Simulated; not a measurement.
Run report: Zr₂N, geometry relaxation

The run: geometry relaxation of Zr₂N (slab, 3 atoms in the cell). Method and program: DFT, LDA, all-electron LAPW.

The run did not end well.

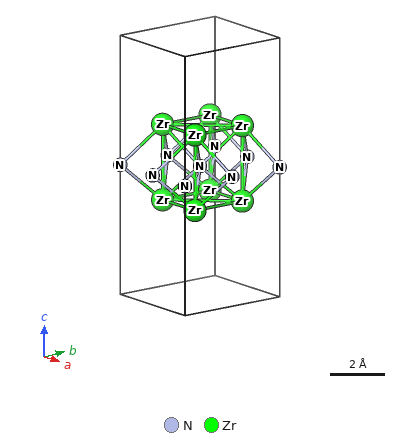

**Figure 1.** The structure as given in the input (ball-and-stick view of the 2 × 2 repeat of the cell, with the vacuum cut short, seen slightly off an axis).

Input
```yaml
crystal:
  lattice:
    - [3.0242371522, 0.0, 0.0]
    - [-1.5121185761, 2.6190662008, 0.0]
    - [0.0, 0.0, 30.0976000032]
  atoms:
    - { symbol: "N", position: [0.0, 0.0, 0.365477646] }
    - { symbol: Zr, position: [0.3333333333, 0.6666666667, 0.4132501305] }
    - { symbol: Zr, position: [0.3333333333, 0.6666666667, 0.3177051615] }
  periodic: [true, true, false]
  symmetry: { detect: false }
kpoints:
  mp_grid: { grid: [12, 12, 1] }
scf:
  occupations: { method: fermi_dirac, width: 0.05 }
  mixing: { algorithm: broyden, beta: 0.3, ndim: 2 }
hamiltonian:
  xc: lda
  pseudopotentials: { kind: all_electron, lapw: { basis_error: 0.001 } }
output:
  forces: true
  stress: true
relax:
  f_tol: 0.01
  max_steps: 12
  cell: {}
```

Hardware: 2 threads of Arm Neoverse V1, 24 GiB of memory available, shared host.

Launched with:
```bash
dft run input.yaml --threads 2 --pin off --max-ram 4096MiB --backend cpu --events-out ev --progress --plain --runs-dir out
```

The program's output
```
The last accepted step is kept in [file] (removed where the run ends without a failure and the disk answers)
LAPW: plane waves up to 8.947 Å⁻¹, error target 1.0e-3 eV per atom; small_component_spin mean_spin; N in spheres of 1.013 Å, 7 of its electrons in bands, Dirac shells []; Zr in spheres of 1.181 Å, 30 of its electrons in bands, Dirac shells [] (how accurate: hamiltonian.pseudopotentials.lapw.basis_error, Limitations)
the start keeps a symmetry that the run doesn't impose, so 3 atoms are moved at random by 1.00e-2 Å, to let the relaxation leave a saddle point. relax.escape_saddle: false keeps them in place
Engine: dft, aarch64-unknown-linux-gnu
Pseudopotentials: kind: all_electron
Pseudopotential: N, LAPW, valence charge 7, lapw/all_electron/scalar/gaussian/N, Koelling and Harmon's equation, gaussian nucleus
Pseudopotential: Zr, LAPW, valence charge 30, lapw/all_electron/scalar/gaussian/Zr, Koelling and Harmon's equation, gaussian nucleus
Functional definition: SPW92
  exchange = slater_x
  correlation = pw_c
Crystal: 3 atoms, lattice volume = 238.393 Å³
Basis set: ecut = 304.99069817657914 eV, 2947 PW (Γ), exchange–correlation at level 2
Bands: 41, of which v1, the nominal top of the filled ones, is band 34 counted from 1 (33 counted from 0)
Symmetry: 1 space group operations
k-points: 74 of 144 (time reversal used)
Non-local potential: N, projectors of the file, none
Non-local potential: Zr, projectors of the file, none
Initial density: superposition of atomic densities (neutral atoms: chi_scale 0, normalization atom)
Initial wavefunctions: plane waves of lowest kinetic energy (no species holds an atomic orbital)
Functional: x = slater, c = lda
iter 1 solved again at ethr=2.68e-2 eV; its pass at ethr=1.00e-1 eV (dr2=1.80e1 eV) is discarded
SCF iter   1: F=—  HF=-197126.812919 eV  |F-HF|=—  |Δ(HF+E_count)|=         —  Δρ=4.17e-2  dr2=1.81e1  ethr=2.68e-2  ⟨swp⟩=2.1  Hψ=19572  notcnv=0
preconditioner: auto → LDOS  [metal: Δε(μ)=0.104 eV  Ē_g=7.486 eV  σ=0.050 eV  W_gap=0.47  n_scr=20 (ndim 2)  ℏωp=8.0 eV  f_vac=0.749  D(μ)=1.60/eV (n_scr^D=10)  β=0.3 kept]
SCF iter   2: F=—  HF=-197123.560688 eV  |F-HF|=—  |Δ(HF+E_count)|=    3.25e0  Δρ=1.80e-2  dr2=4.98e0  ethr=2.68e-2  ⟨swp⟩=3.0  Hψ=8074  notcnv=0  κ⁻¹=1.0e0(r=1)
iter 3 solved again at ethr=4.63e-4 eV; its pass at ethr=7.43e-3 eV (dr2=3.10e-1 eV) is discarded
SCF iter   3: F=—  HF=-197122.800667 eV  |F-HF|=—  |Δ(HF+E_count)|=   7.60e-1  Δρ=7.36e-3  dr2=3.09e-1  ethr=4.63e-4  ⟨swp⟩=2.4  Hψ=16476  notcnv=0  κ⁻¹=3.7e-2(r=2)
SCF iter   4: F=—  HF=-197122.715051 eV  |F-HF|=—  |Δ(HF+E_count)|=         —  Δρ=4.29e-3  dr2=1.11e-1  ethr=4.61e-4  ⟨swp⟩=3.0  Hψ=9990  notcnv=0  κ⁻¹=3.7e-2(r=2)
the basis was enlarged: its passes take 244.0 KiB over the memory plan, 2 of 2 planned eigensolver slots
SCF iter   5: F=—  HF=-197122.698267 eV  |F-HF|=—  |Δ(HF+E_count)|=   1.68e-2  Δρ=2.58e-3  dr2=1.50e-2  ethr=1.65e-4  ⟨swp⟩=3.1  Hψ=9809  notcnv=0  defer=1  κ⁻¹=1.2e-3(r=2)
SCF iter   6: F=—  HF=-197122.697351 eV  |F-HF|=—  |Δ(HF+E_count)|=   9.15e-4  Δρ=6.63e-4  dr2=1.70e-3  ethr=2.23e-5  ⟨swp⟩=3.0  Hψ=9381  notcnv=0  κ⁻¹=1.4e-1(r=2)
SCF iter   7: F=—  HF=-197122.697270 eV  |F-HF|=—  |Δ(HF+E_count)|=   8.14e-5  Δρ=3.37e-4  dr2=2.65e-4  ethr=2.54e-6  ⟨swp⟩=3.0  Hψ=9064  notcnv=0  κ⁻¹=1.3e-1(r=2)
SCF iter   8: F=—  HF=-197122.697265 eV  |F-HF|=—  |Δ(HF+E_count)|=   5.16e-6  Δρ=2.40e-4  dr2=1.47e-4  ethr=3.96e-7  ⟨swp⟩=2.0  Hψ=8566  notcnv=0  κ⁻¹=2.0e-2(r=2)
SCF iter   9: F=—  HF=-197122.697264 eV  |F-HF|=—  |Δ(HF+E_count)|=   1.63e-7  Δρ=5.84e-5  dr2=9.96e-6  ethr=2.19e-7  ⟨swp⟩=3.0  Hψ=9066  notcnv=0  κ⁻¹=4.2e-2(r=2)
SCF iter  10: F=—  HF=-197122.697268 eV  |F-HF|=—  |Δ(HF+E_count)|=   3.11e-6  Δρ=4.18e-5  dr2=5.34e-6  ethr=1.49e-8  ⟨swp⟩=2.0  Hψ=8566  notcnv=0  κ⁻¹=6.9e-3(r=2)
SCF iter  11: F=—  HF=-197122.697273 eV  |F-HF|=—  |Δ(HF+E_count)|=   5.03e-6  Δρ=1.14e-5  dr2=4.33e-7  ethr=7.97e-9  ⟨swp⟩=3.0  Hψ=8845  notcnv=0  κ⁻¹=2.9e-2(r=2)
SCF iter  12: F=—  HF=-197122.697273 eV  |F-HF|=—  |Δ(HF+E_count)|=   1.89e-7  Δρ=5.76e-6  dr2=1.04e-7  ethr=6.46e-10  ⟨swp⟩=3.0  Hψ=9032  notcnv=0  κ⁻¹=4.8e-2(r=2)
SCF iter  13: F=-197122.697273 eV  HF=-197122.697273 eV  |F-HF|=5.95e-8  |Δ(HF+E_count)|=   3.65e-8  Δρ=3.89e-6  dr2=5.53e-8  ethr=1.56e-10  ⟨swp⟩=2.0  Hψ=8565  notcnv=0
SCF 1 converged in 13 iterations: F = -197122.697273 eV  dr2 = 5.53e-8
relax step   1: F+E_penalty+E_count = -197122.69727287 eV  Δ(F+E_penalty+E_count) = +0.000e0 eV  max|allowed force component| = 1.558e-1 eV/Å  Δτ_max = 0.0000 Å  P = +0.025 N/m  Ω = 238.393 Å³  fix = [c, alpha, beta]  reactions: c +0.000 N/m; alpha +0.000, beta +0.000 N/m/rad  (13 SCF iters, accepted)
Crystal: 3 atoms, lattice volume = 238.491 Å³
Basis set: ecut = 304.9071100460637 eV, 2947 PW (Γ), exchange–correlation at level 2
Initial density: handed on by an earlier stage of this run
Initial wavefunctions: those handed on with the density
iter 1 solved again at ethr=1.38e-6 eV; its pass at ethr=1.00e-1 eV (dr2=9.28e-4 eV) is discarded
SCF iter   1: F=—  HF=-197122.698820 eV  |F-HF|=—  |Δ(HF+E_count)|=         —  Δρ=3.25e-4  dr2=1.00e-3  ethr=1.38e-6  ⟨swp⟩=4.9  Hψ=16169  notcnv=0
preconditioner: auto → LDOS  [metal: Δε(μ)=0.001 eV  Ē_g=7.574 eV  σ=0.050 eV  W_gap=0.01  n_scr=20 (ndim 2)  ℏωp=8.7 eV  f_vac=0.757  D(μ)=3.39/eV (n_scr^D=14)  β=0.3 kept]
SCF iter   2: F=—  HF=-197122.698731 eV  |F-HF|=—  |Δ(HF+E_count)|=   8.90e-5  Δρ=2.15e-4  dr2=4.35e-4  ethr=1.38e-6  ⟨swp⟩=2.0  Hψ=8564  notcnv=0  κ⁻¹=1.0e0(r=1)
iter 3 solved again at ethr=2.04e-8 eV; its pass at ethr=6.49e-7 eV (dr2=1.37e-5 eV) is discarded
SCF iter   3: F=—  HF=-197122.698686 eV  |F-HF|=—  |Δ(HF+E_count)|=   4.45e-5  Δρ=6.84e-5  dr2=1.37e-5  ethr=2.04e-8  ⟨swp⟩=2.0  Hψ=14986  notcnv=0  κ⁻¹=1.8e-3(r=2)
SCF iter   4: F=—  HF=-197122.698687 eV  |F-HF|=—  |Δ(HF+E_count)|=   1.14e-6  Δρ=1.28e-5  dr2=5.80e-7  ethr=2.04e-8  ⟨swp⟩=2.0  Hψ=8564  notcnv=0  κ⁻¹=3.7e-2(r=2)
SCF iter   5: F=—  HF=-197122.698687 eV  |F-HF|=—  |Δ(HF+E_count)|=   1.45e-7  Δρ=8.68e-6  dr2=1.84e-7  ethr=8.65e-10  ⟨swp⟩=2.7  Hψ=8631  notcnv=0  κ⁻¹=1.2e-2(r=2)
SCF iter   6: F=-197122.698688 eV  HF=-197122.698688 eV  |F-HF|=1.06e-7  |Δ(HF+E_count)|=   1.52e-7  Δρ=4.84e-6  dr2=5.88e-8  ethr=2.74e-10  ⟨swp⟩=2.8  Hψ=8648  notcnv=0
SCF 2 converged in 6 iterations: F = -197122.698688 eV  dr2 = 5.88e-8
relax step   2: F+E_penalty+E_count = -197122.69868762 eV  Δ(F+E_penalty+E_count) = -1.415e-3 eV  max|allowed force component| = 4.757e-2 eV/Å  Δτ_max = 0.0092 Å  P = -0.008 N/m  Ω = 238.491 Å³  fix = [c, alpha, beta]  reactions: c +0.000 N/m; alpha +0.000, beta +0.000 N/m/rad  (6 SCF iters, accepted)
```

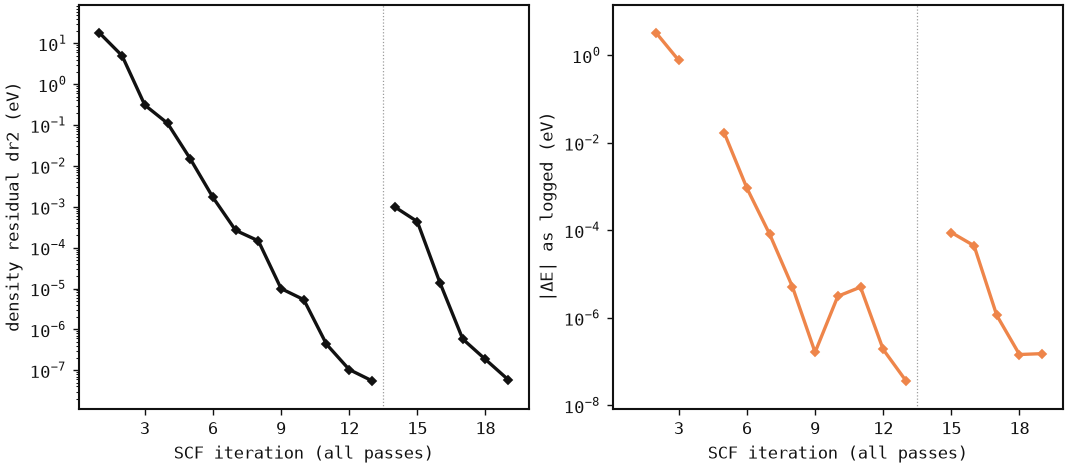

**Figure 2.** Convergence of the self-consistent field: density residual dr2 and size of the energy change against the SCF iteration. The dotted lines part the SCF passes of the relaxation: geometry steps, rejected trials and re-solves on a re-selected basis. The passes take 13 and 6 iterations.

```
Crystal: 3 atoms, lattice volume = 238.412 Å³
Basis set: ecut = 304.97478718394353 eV, 2947 PW (Γ), exchange–correlation at level 2
```

Trajectory as extended XYZ (Å, eV, eV/Å), 2 frames, from step=1 to step=2
```
3
Lattice="3.0242 0.0000 0.0000 -1.5121 2.6191 0.0000 0.0000 0.0000 30.0976" Properties=species:S:1:pos:R:3:forces:R:3 step=1 energy=-197122.69727
N     0.0009   -0.0097   10.9979   -0.0201   0.1558   0.0818
Zr    0.0019    1.7549   12.4421    0.0010  -0.0777  -0.0421
Zr   -0.0043    1.7543    9.5658    0.0191  -0.0781  -0.0397
3
Lattice="3.0199 0.0006 0.0000 -1.5094 2.6236 0.0000 0.0000 0.0000 30.0976" Properties=species:S:1:pos:R:3:forces:R:3 step=2 energy=-197122.69869
N    -0.0001   -0.0010   11.0009   -0.0062   0.0476   0.0217
Zr    0.0016    1.7534   12.4400   -0.0026  -0.0235  -0.0030
Zr   -0.0024    1.7535    9.5649    0.0087  -0.0241  -0.0187
```

What the run reported

| quantity | value |
| --- | --- |
| outcome | stopped at the time limit |
| wall time | 5.4 min (CPU time 11 min) |
| peak memory | 3.2 GiB |

What went wrong

Settings chosen away from the usual ones: scf.mixing.algorithm = "broyden", scf.mixing.beta = 0.3, scf.mixing.ndim = 2, crystal.symmetry = {"detect": false}. The run was cut off by its time limit, so the output is incomplete.
